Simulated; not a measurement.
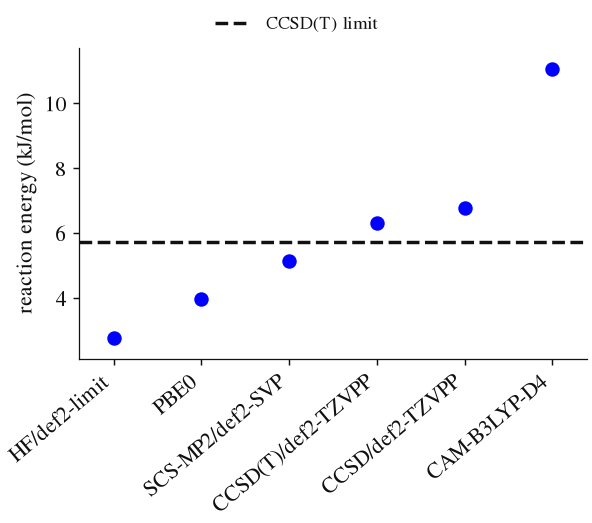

Electronic reaction energy of CH₇BN₂ (CNBN) + HCl (Cl) → BNH₃Cl (NBCl) + CH₅N (CN) (SMILES in brackets) at several levels (functionals in def2-TZVPP unless a basis is named), isolated molecules at PBE0-D4 triple-zeta geometries, minima by their frequencies, no zero-point or thermal terms. The line is frozen-core CCSD(T) at the basis limit (MP2 extrapolated from triple and quadruple zeta, plus CCSD(T) less MP2 in a smaller set). No dispersion term is added to PBE0. The distance of SCS-MP2/def2-SVP, CCSD(T)/def2-TZVPP and CCSD/def2-TZVPP to the limit includes basis error.

Question: What range do the values span, the line included?

Answer: From 2.8 kJ/mol (HF/def2-limit) to 11.0 kJ/mol (CAM-B3LYP-D4).

Question: Give the values.

Answer:
| level | kJ/mol | less CCSD(T) limit |
| --- | --- | --- |
| HF/def2-limit | 2.8 | −3.0 |
| PBE0 | 4.0 | −1.8 |
| SCS-MP2/def2-SVP | 5.1 | −0.6 |
| CCSD(T)/def2-TZVPP | 6.3 | 0.6 |
| CCSD/def2-TZVPP | 6.8 | 1.1 |
| CAM-B3LYP-D4 | 11.0 | 5.3 |
| CCSD(T) limit | 5.7 | 0.0 |

Caveats: one conformer of each flexible molecule.
